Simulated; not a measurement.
Consider Mg(0001) film of 2 layers.

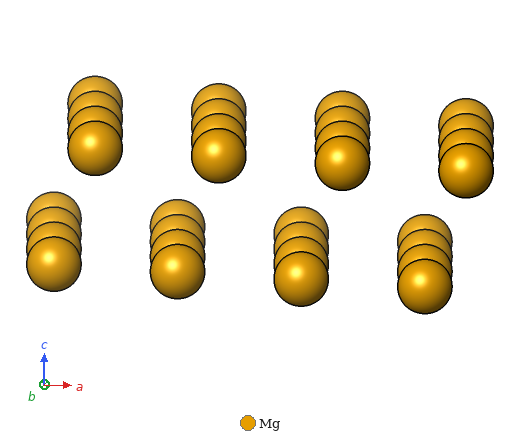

The structure (magnesium orange). 4×4×1 cells are drawn.

The cell holds 2 atoms: 2 Mg. Cell: a = 3.082 Å, b = 3.082 Å, c = 29.032 Å, α = 90.0°, β = 90.0°, γ = 120.0°. It derives from Mg. Vacuum lies along c.

```xyz
2
Lattice="3.0823 0.0000 0.0000 -1.5412 2.6694 0.0000 0.0000 0.0000 29.0323" Properties=species:S:1:pos:R:3
Mg    0.0000    1.7796    5.4700
Mg    1.5412    0.8898    8.1461
```

Computed with an electronic-structure code: DFT PBEsol, scalar-relativistic, plane waves, PAW. Settings: cutoff 420 eV, 12×12×1 k-mesh, Methfessel-Paxton occupations, smearing width 0.2 eV, 18×18×1 scattering mesh, 3×3×1 q-mesh. Values taken over the cell's volume include its vacuum. The resistivity is not converged: the component that moves most changes by 41 % between the two finest meshes at 300 K. The structure is a hand-built model.

Question: Predict the Eliashberg function α²F against phonon energy.

λ = 2∫α²F(ω)/ω dω weights soft modes most: the lower half of the spectrum holds 46 % of the area but 69 % of λ. Twice the integral of α²F/ω over this curve gives λ = 0.35, half of it from below 14.9 meV. The most distinct maxima of the Eliashberg function α²F (α²F) lie at 7.4, 15.7, 22.6, 23.4 and 30.7 meV, the highest at 15.7 meV.

The Eliashberg function α²F has structure finer than the step of the table below, so its rows give means over 2 meV, whole bins alone (the curve runs from 0.129 to 33.0 meV). Peaks (meV: height): α²F 7.4: 0.127, 15.7: 0.450, 17.2: 0.0997, 22.6: 0.173, 23.4: 0.177, 30.7: 0.211; α²F tr 10.7: 0.0823, 15.4: 0.301, 17.2: 0.0696, 22.6: 0.144, 23.4: 0.154, 30.7: 0.226.

Table of Eliashberg function α²F by phonon energy; means over each step:

```
phonon energy (meV)      α²F   α²F tr
                  2  0.00854  0.00681
                  4   0.0306   0.0145
                  6   0.0584   0.0245
                  8    0.102   0.0423
                 10   0.0660   0.0501
                 12   0.0246   0.0219
                 14   0.0451   0.0383
                 16    0.256    0.160
                 18   0.0396   0.0334
                 20   0.0326   0.0402
                 22   0.0685   0.0649
                 24    0.101   0.0938
                 26   0.0854   0.0906
                 28   0.0817   0.0808
                 30    0.171    0.178
                 32   0.0956   0.0987
```

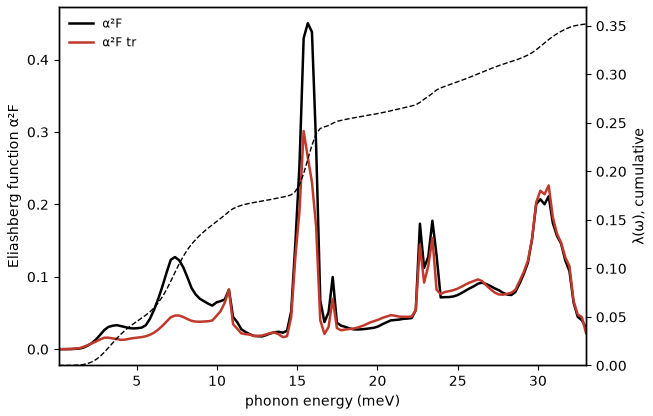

Eliashberg function α²F, plotted against phonon energy. The dashed line is the running λ.

Run time: 87 s on 4 threads of Arm Neoverse V1, shared host (DFPT phonons and electron-phonon coupling, PBEsol, Mg, 2 atoms, k-mesh 12×12×1, cutoff 420 eV, q-mesh 3×3×1, dense mesh 18×18×1).

[Logs are printed without paths, hosts, clocks, repeated set-up lines and the standing remarks that a program may print on its own settings, such as how far it seeks lower states.]

[Hosts, paths, dates, database ids (printed as entryN), source tags and the programs' standing remarks are cut or masked in the printed files.]
